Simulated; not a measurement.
# C7H5FO2: geometry relaxation

C7H5FO2, SMILES O=C(O)c1ccccc1F, computed with RKS PBE-D4/def2-SVP.

The geometry comes from this level: GFN2-xTB. Figures and captions count atoms from 1; the log counts them from 0 in places.

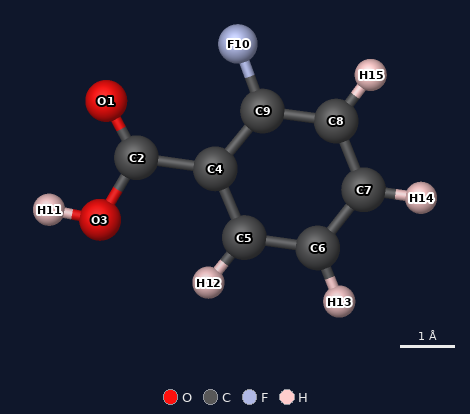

Figure 1. The starting structure (ball-and-stick view, seen on its broad side; atoms are numbered from 1 in the order of the input). Bond lengths as drawn: C–C 1.38 to 1.48 Å, C–F 1.34 Å, C–H 1.08 Å, C–O 1.20 to 1.35 Å and H–O 0.97 Å.

### Summary

- outcome: converged
- total energy: −14125.8463 eV
- mean-field energy: −14125.4130 eV
- SCF solution under orbital rotations: stable
- largest force (length of the vector) at the end: 0.014 eV/Å
- hardware: 4 threads of Intel Xeon (Granite Rapids), 32 GiB of memory available, shared host
- wall time: 8.5 s (CPU time 31 s)
- peak memory: 0.26 GiB

### Input file
```yaml
crystal:
  periodic: [false, false, false]
  atoms:
    - { symbol: O, position_ang: [2.37658, -0.17202, 0.64283] }
    - { symbol: C, position_ang: [1.62383, -0.33063, -0.28049] }
    - { symbol: O, position_ang: [2.05743, -0.75278, -1.48313] }
    - { symbol: C, position_ang: [0.15894, -0.10107, -0.25907] }
    - { symbol: C, position_ang: [-0.61717, -0.32117, -1.39748] }
    - { symbol: C, position_ang: [-1.98089, -0.10572, -1.37787] }
    - { symbol: C, position_ang: [-2.59953, 0.33539, -0.21783] }
    - { symbol: C, position_ang: [-1.85309, 0.55895, 0.9246] }
    - { symbol: C, position_ang: [-0.48634, 0.34017, 0.89789] }
    - { symbol: F, position_ang: [0.20375, 0.56407, 2.02087] }
    - { symbol: H, position_ang: [3.01646, -0.89144, -1.44623] }
    - { symbol: H, position_ang: [-0.13047, -0.66457, -2.29644] }
    - { symbol: H, position_ang: [-2.56518, -0.28089, -2.26803] }
    - { symbol: H, position_ang: [-3.66532, 0.50497, -0.202] }
    - { symbol: H, position_ang: [-2.31041, 0.90023, 1.83977] }
basis:
  gaussian: { orbitals: def2-SVP }
hamiltonian:
  xc: pbe
  dispersion: d4
relax:
  f_tol: 0.03
  max_steps: 200
```

Run as:
```bash
dft run input.yaml --threads 4 --pin off --max-ram 10240MiB --backend cpu --events-out ev --progress --plain --runs-dir out
```

### Log
```
The last accepted step is kept in [file] (removed where the run ends without a failure and the disk answers)
Engine: dft, x86_64-unknown-linux-gnu
Functional definition: PBE
  parameter kappa = 0.804
  parameter beta = 0.06672455060314922
  exchange = pbe_x(kappa = kappa, mu = beta*pi^2/3)
  correlation = pbe_c(beta = beta)
1830 factors; their error is unknown
mean field evaluation 1: about -14111.9651 eV, gradient 7.7e1 eV
mean field evaluation 2: about -14091.7274 eV, gradient 1.2e2 eV
mean field evaluation 4: about -14125.1432 eV, gradient 1.2e1 eV
mean field evaluation 8: about -14125.4049 eV, gradient 1.5e-1 eV
mean field evaluation 16: about -14125.2939 eV, gradient 1.7e-3 eV
mean field -14125.29391431 eV, -519.0949768826 hartree, gradient 4.8e-5 eV, S^2 0.000000; 0 other end points of the search recorded, 0 dependent functions left out
the calculation of the forces begins
reference -14125.29394608 eV, -519.0949780502 hartree; 36, 36 occupied and 129, 129 virtual orbitals, 1830 factors
relax step   1: F+E_penalty+E_count = -14125.73184105 eV  Δ(F+E_penalty+E_count) = +0.000e0 eV  max|allowed force component| = 1.201e0 eV/Å  Δτ_max = 0.0000 Å  (33 SCF iters, accepted)
these checks for a lower state are left out or cut short: starts, cluster_reference, orbital_swaps, neighbouring_geometries, increment
1830 factors; their error is unknown
mean field -14125.39821073 eV, -519.0988097055 hartree, gradient 1.4e-5 eV, S^2 0.000000; 0 other end points of the search recorded, 0 dependent functions left out
the calculation of the forces begins
reference -14125.39824299 eV, -519.0988108910 hartree; 36, 36 occupied and 129, 129 virtual orbitals, 1830 factors
relax step   2: F+E_penalty+E_count = -14125.83280673 eV  Δ(F+E_penalty+E_count) = -1.010e-1 eV  max|allowed force component| = 5.052e-1 eV/Å  Δτ_max = 0.0329 Å  (34 SCF iters, accepted)
these checks for a lower state are left out or cut short: starts, cluster_reference, orbital_swaps, neighbouring_geometries, increment
1830 factors; their error is unknown
mean field evaluation 32: about -14125.4111 eV, gradient 3.9e-1 eV
mean field -14125.41140372 eV, -519.0992945391 hartree, gradient 1.6e-5 eV, S^2 0.000000; 0 other end points of the search recorded, 0 dependent functions left out
the calculation of the forces begins
reference -14125.41143618 eV, -519.0992957319 hartree; 36, 36 occupied and 129, 129 virtual orbitals, 1830 factors
relax step   3: F+E_penalty+E_count = -14125.84465948 eV  Δ(F+E_penalty+E_count) = -1.185e-2 eV  max|allowed force component| = 1.734e-1 eV/Å  Δτ_max = 0.0172 Å  (34 SCF iters, accepted)
these checks for a lower state are left out or cut short: starts, cluster_reference, orbital_swaps, neighbouring_geometries, increment
1830 factors; their error is unknown
mean field -14125.41265344 eV, -519.0993404654 hartree, gradient 1.6e-5 eV, S^2 0.000000; 0 other end points of the search recorded, 0 dependent functions left out
the calculation of the forces begins
reference -14125.41268591 eV, -519.0993416587 hartree; 36, 36 occupied and 129, 129 virtual orbitals, 1830 factors
relax step   4: F+E_penalty+E_count = -14125.84583102 eV  Δ(F+E_penalty+E_count) = -1.172e-3 eV  max|allowed force component| = 5.335e-2 eV/Å  Δτ_max = 0.0116 Å  (35 SCF iters, accepted)
these checks for a lower state are left out or cut short: starts, cluster_reference, orbital_swaps, neighbouring_geometries, increment
1830 factors; their error is unknown
mean field -14125.41277773 eV, -519.0993450330 hartree, gradient 1.6e-5 eV, S^2 0.000000; 0 other end points of the search recorded, 0 dependent functions left out
the calculation of the forces begins
reference -14125.41281020 eV, -519.0993462262 hartree; 36, 36 occupied and 129, 129 virtual orbitals, 1830 factors
relax step   5: F+E_penalty+E_count = -14125.84600885 eV  Δ(F+E_penalty+E_count) = -1.778e-4 eV  max|allowed force component| = 8.820e-2 eV/Å  Δτ_max = 0.0146 Å  (34 SCF iters, accepted)
these checks for a lower state are left out or cut short: starts, cluster_reference, orbital_swaps, neighbouring_geometries, increment
1830 factors; their error is unknown
mean field -14125.41300639 eV, -519.0993534360 hartree, gradient 1.6e-5 eV, S^2 0.000000; 0 other end points of the search recorded, 0 dependent functions left out
the calculation of the forces begins
reference -14125.41303885 eV, -519.0993546289 hartree; 36, 36 occupied and 129, 129 virtual orbitals, 1830 factors
relax step   6: F+E_penalty+E_count = -14125.84629397 eV  Δ(F+E_penalty+E_count) = -2.851e-4 eV  max|allowed force component| = 1.030e-2 eV/Å  Δτ_max = 0.0054 Å  (34 SCF iters, accepted)
1830 factors; their error is unknown
mean field evaluation 64: about -14125.4130 eV, gradient 1.6e-5 eV
```

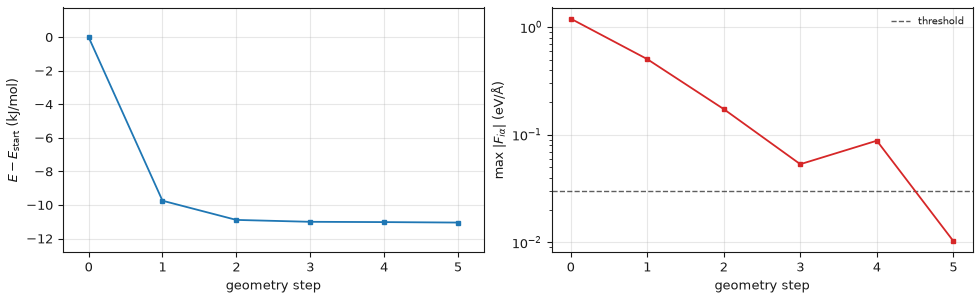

Figure 2. Progress of the relaxation, step by step (the first geometry is step 0 here and step 1 in the log).

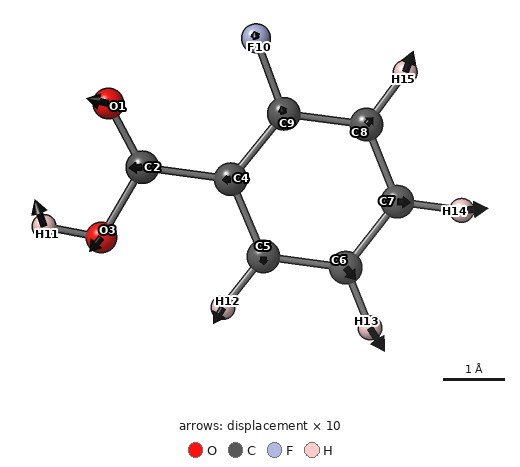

Figure 3. The starting structure with the displacements as black arrows, magnified 10 times (ball-and-stick view, seen on its broad side). The two geometries are laid on each other by the best rigid fit. Over 5 geometry steps the energy falls by 11.0 kJ/mol. Largest force component: 1.2 eV/Å at the start, 0.01 eV/Å at the end. H11 moves most after the best rigid fit: 0.048 Å. Largest moves by element: H 0.048 Å, O 0.038 Å, C 0.027 Å, F 0.014 Å. Distances before and after: C5–H12 1.078 → 1.098 Å, C6–C7 1.387 → 1.405 Å, C4–C5 1.395 → 1.414 Å, C2–O3 1.346 → 1.365 Å. Among the angles that change: C2–O3–H11 109.2° → 104.5°. (Atoms are counted from 1 in the order of the input.)

```
mean field -14125.41300639 eV, -519.0993534360 hartree, gradient 1.6e-5 eV, S^2 0.000000; 1 other end points of the search recorded, 0 dependent functions left out
the calculation of the forces begins
reference -14125.41303885 eV, -519.0993546289 hartree; 36, 36 occupied and 129, 129 virtual orbitals, 1830 factors
Total energy: -14125.84632643 eV, -519.1152776537 hartree
Atom 0 at     2.414050    -0.178586     0.646254 Å, force     0.002916    -0.003021     0.003065 eV/Å
Atom 1 at     1.646302    -0.337376    -0.284834 Å, force    -0.006761     0.007790    -0.009513 eV/Å
Atom 2 at     2.072074    -0.764942    -1.508705 Å, force     0.001884    -0.000200     0.010298 eV/Å
Atom 3 at     0.173064    -0.104394    -0.262695 Å, force     0.005355    -0.002043     0.000886 eV/Å
Atom 4 at    -0.620451    -0.323768    -1.412116 Å, force     0.001326    -0.002286    -0.000233 eV/Å
Atom 5 at    -2.001719    -0.107272    -1.395560 Å, force    -0.000272     0.002488    -0.000838 eV/Å
Atom 6 at    -2.622495     0.338070    -0.215879 Å, force    -0.000955    -0.001844    -0.000195 eV/Å
Atom 7 at    -1.862099     0.563767     0.937959 Å, force     0.003052     0.002847     0.001740 eV/Å
Atom 8 at    -0.478532     0.343753     0.910078 Å, force    -0.003475    -0.004932    -0.002350 eV/Å
Atom 9 at     0.210321     0.570451     2.031428 Å, force     0.002507     0.001466     0.001937 eV/Å
Atom 10 at     3.040626    -0.882729    -1.405103 Å, force    -0.002500    -0.000480    -0.003321 eV/Å
Atom 11 at    -0.119404    -0.671872    -2.325348 Å, force    -0.000274     0.000389    -0.000494 eV/Å
Atom 12 at    -2.597216    -0.285056    -2.302815 Å, force    -0.000871    -0.000508    -0.000360 eV/Å
Atom 13 at    -3.709025     0.511621    -0.191570 Å, force    -0.000613     0.000234    -0.000488 eV/Å
Atom 14 at    -2.316907     0.911823     1.876296 Å, force    -0.001317     0.000099    -0.000134 eV/Å
Dipole moment:    -0.386464    -0.063730    -0.414264 e Å
```

### Trajectory as extended XYZ (Å, eV, eV/Å), 6 frames, from step=1 to step=6
```
15
Properties=species:S:1:pos:R:3:forces:R:3 step=1 energy=-14125.73184
O     2.3766   -0.1720    0.6428    0.8577   0.2242   1.2009
C     1.6238   -0.3306   -0.2805   -0.2440  -0.0653  -0.3331
O     2.0574   -0.7528   -1.4831   -0.5936  -0.2331  -1.0854
C     0.1589   -0.1011   -0.2591    0.5731  -0.1237  -0.1133
C    -0.6172   -0.3212   -1.3975   -0.0254  -0.0106  -0.0518
C    -1.9809   -0.1057   -1.3779   -0.1567  -0.0458  -0.2455
C    -2.5995    0.3354   -0.2178   -0.1079   0.0158   0.0042
C    -1.8531    0.5589    0.9246   -0.0601   0.0404   0.1032
C    -0.4863    0.3402    0.8979    0.4143   0.1289   0.6627
F     0.2037    0.5641    2.0209   -0.0018   0.0247   0.0638
H     3.0165   -0.8914   -1.4462    0.4247   0.0304   0.3129
H    -0.1305   -0.6646   -2.2964    0.3555  -0.2232  -0.5763
H    -2.5652   -0.2809   -2.2680   -0.4071  -0.1240  -0.6259
H    -3.6653    0.5050   -0.2020   -0.7555   0.1230   0.0237
H    -2.3104    0.9002    1.8398   -0.2733   0.2382   0.6598
15
Properties=species:S:1:pos:R:3:forces:R:3 step=2 energy=-14125.83281
O     2.4047   -0.1744    0.6537    0.1166   0.0286   0.1687
C     1.6419   -0.3346   -0.2787    0.0699   0.0381   0.1404
O     2.0653   -0.7587   -1.4942   -0.2280  -0.1185  -0.5052
C     0.1696   -0.1037   -0.2590    0.1943  -0.0458  -0.0447
C    -0.6170   -0.3236   -1.4066   -0.0475   0.0055  -0.0153
C    -1.9939   -0.1071   -1.3902   -0.0356  -0.0215  -0.0827
C    -2.6157    0.3370   -0.2170   -0.0200   0.0089   0.0125
C    -1.8601    0.5629    0.9348   -0.0631   0.0081   0.0032
C    -0.4818    0.3424    0.9078    0.1386   0.0564   0.2546
F     0.2068    0.5696    2.0315   -0.0243  -0.0037  -0.0262
H     3.0312   -0.8914   -1.4422    0.1474   0.0401   0.2082
H    -0.1207   -0.6695   -2.3167    0.1030  -0.0597  -0.1441
H    -2.5861   -0.2846   -2.2932   -0.0989  -0.0312  -0.1596
H    -3.6966    0.5094   -0.1977   -0.1963   0.0334   0.0130
H    -2.3191    0.9098    1.8649   -0.0560   0.0610   0.1771
15
Properties=species:S:1:pos:R:3:forces:R:3 step=3 energy=-14125.84466
O     2.4138   -0.1765    0.6531   -0.0024  -0.0042  -0.0391
C     1.6491   -0.3352   -0.2809    0.0032   0.0124   0.1093
O     2.0699   -0.7629   -1.5025   -0.0146  -0.0438  -0.1734
C     0.1742   -0.1042   -0.2606    0.0059   0.0081  -0.0018
C    -0.6183   -0.3238   -1.4109   -0.0206   0.0005   0.0036
C    -2.0002   -0.1076   -1.3954    0.0067   0.0026  -0.0004
C    -2.6225    0.3380   -0.2164    0.0082  -0.0035   0.0042
C    -1.8629    0.5640    0.9386   -0.0197  -0.0012  -0.0218
C    -0.4793    0.3439    0.9113    0.0165   0.0043   0.0345
F     0.2086    0.5712    2.0343   -0.0153  -0.0052  -0.0301
H     3.0392   -0.8894   -1.4271   -0.0019   0.0292   0.0975
H    -0.1178   -0.6722   -2.3246    0.0023   0.0042   0.0096
H    -2.5953   -0.2854   -2.3034    0.0078   0.0003   0.0095
H    -3.7094    0.5111   -0.1938    0.0110   0.0001   0.0027
H    -2.3204    0.9124    1.8758    0.0128  -0.0038  -0.0044
15
Properties=species:S:1:pos:R:3:forces:R:3 step=4 energy=-14125.84583
O     2.4141   -0.1774    0.6504   -0.0028  -0.0242  -0.0334
C     1.6482   -0.3387   -0.2820   -0.0162   0.0534   0.0329
O     2.0714   -0.7639   -1.5062    0.0107  -0.0278  -0.0516
C     0.1740   -0.1047   -0.2617   -0.0090  -0.0118   0.0116
C    -0.6197   -0.3244   -1.4116   -0.0012   0.0045  -0.0021
C    -2.0014   -0.1072   -1.3959    0.0045  -0.0031   0.0070
C    -2.6230    0.3380   -0.2161    0.0047   0.0037  -0.0002
C    -1.8627    0.5643    0.9383   -0.0041  -0.0035  -0.0079
C    -0.4788    0.3436    0.9110   -0.0010   0.0009  -0.0026
F     0.2096    0.5713    2.0329   -0.0062  -0.0040  -0.0124
H     3.0408   -0.8844   -1.4167   -0.0126   0.0136   0.0424
H    -0.1183   -0.6719   -2.3254   -0.0073   0.0034   0.0158
H    -2.5969   -0.2857   -2.3038    0.0110   0.0046   0.0156
H    -3.7101    0.5122   -0.1926    0.0195  -0.0043   0.0005
H    -2.3186    0.9126    1.8767    0.0099  -0.0053  -0.0155
15
Properties=species:S:1:pos:R:3:forces:R:3 step=5 energy=-14125.84601
O     2.4141   -0.1787    0.6463    0.0107   0.0280  -0.0168
C     1.6475   -0.3324   -0.2866   -0.0409  -0.0882   0.0055
O     2.0723   -0.7660   -1.5093    0.0257   0.0334   0.0374
C     0.1733   -0.1039   -0.2631    0.0042   0.0328  -0.0040
C    -0.6207   -0.3230   -1.4125    0.0082  -0.0075  -0.0010
C    -2.0022   -0.1074   -1.3958    0.0006   0.0042   0.0023
C    -2.6229    0.3378   -0.2158   -0.0023  -0.0048   0.0002
C    -1.8622    0.5633    0.9381    0.0080  -0.0010   0.0063
C    -0.4785    0.3430    0.9103   -0.0091   0.0018  -0.0202
F     0.2104    0.5704    2.0313    0.0046   0.0008   0.0061
H     3.0406   -0.8861   -1.4023   -0.0136  -0.0013  -0.0164
H    -0.1192   -0.6711   -2.3259   -0.0052   0.0056   0.0040
H    -2.5977   -0.2849   -2.3033    0.0023  -0.0004   0.0064
H    -3.7097    0.5110   -0.1909    0.0076   0.0004  -0.0022
H    -2.3165    0.9116    1.8769   -0.0007  -0.0036  -0.0075
15
Properties=species:S:1:pos:R:3:forces:R:3 step=6 energy=-14125.84629
O     2.4141   -0.1786    0.6463    0.0029  -0.0030   0.0031
C     1.6463   -0.3374   -0.2848   -0.0068   0.0078  -0.0095
O     2.0721   -0.7649   -1.5087    0.0019  -0.0002   0.0103
C     0.1731   -0.1044   -0.2627    0.0054  -0.0020   0.0009
C    -0.6205   -0.3238   -1.4121    0.0013  -0.0023  -0.0002
C    -2.0017   -0.1073   -1.3956   -0.0003   0.0025  -0.0008
C    -2.6225    0.3381   -0.2159   -0.0010  -0.0018  -0.0002
C    -1.8621    0.5638    0.9380    0.0031   0.0028   0.0017
C    -0.4785    0.3438    0.9101   -0.0035  -0.0049  -0.0024
F     0.2103    0.5705    2.0314    0.0025   0.0015   0.0019
H     3.0406   -0.8827   -1.4051   -0.0025  -0.0005  -0.0033
H    -0.1194   -0.6719   -2.3253   -0.0003   0.0004  -0.0005
H    -2.5972   -0.2851   -2.3028   -0.0009  -0.0005  -0.0004
H    -3.7090    0.5116   -0.1916   -0.0006   0.0002  -0.0005
H    -2.3169    0.9118    1.8763   -0.0013   0.0001  -0.0001
```
